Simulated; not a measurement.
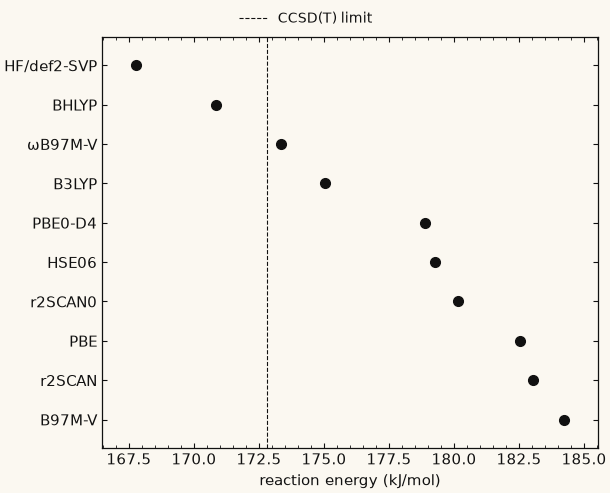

Electronic reaction energy of CH₇BSSi (C[SiH2]BS) → CH₇BSSi (B[SiH2]CS) (SMILES in brackets) at several levels (functionals in def2-TZVPP unless a basis is named), isolated molecules at PBE0-D4 triple-zeta geometries, minima by their frequencies, no zero-point or thermal terms. The line is frozen-core CCSD(T) at the basis limit (MP2 extrapolated from triple and quadruple zeta, plus CCSD(T) less MP2 in a smaller set). No dispersion term is added to BHLYP, B3LYP, HSE06, r2SCAN0, PBE and r2SCAN. The distance of HF/def2-SVP to the limit includes basis error.

What do zero-point energy and temperature add?

Zero-point change −9.0 kJ/mol; at 298.15 K and 1 bar the CCSD(T) limit plus thermal terms gives an enthalpy of reaction of 165.5 and a free energy of 162.4 kJ/mol (harmonic PBE0-D4 modes, ideal gas).

Give the values.

| level | kJ/mol | less CCSD(T) limit |
| --- | --- | --- |
| HF/def2-SVP | 167.8 | −5.0 |
| BHLYP | 170.8 | −2.0 |
| ωB97M-V | 173.3 | 0.5 |
| B3LYP | 175.0 | 2.2 |
| PBE0-D4 | 178.9 | 6.1 |
| HSE06 | 179.3 | 6.4 |
| r2SCAN0 | 180.2 | 7.3 |
| PBE | 182.5 | 9.7 |
| r2SCAN | 183.0 | 10.2 |
| B97M-V | 184.2 | 11.4 |
| CCSD(T) limit | 172.8 | 0.0 |

Note: one conformer of each flexible molecule.
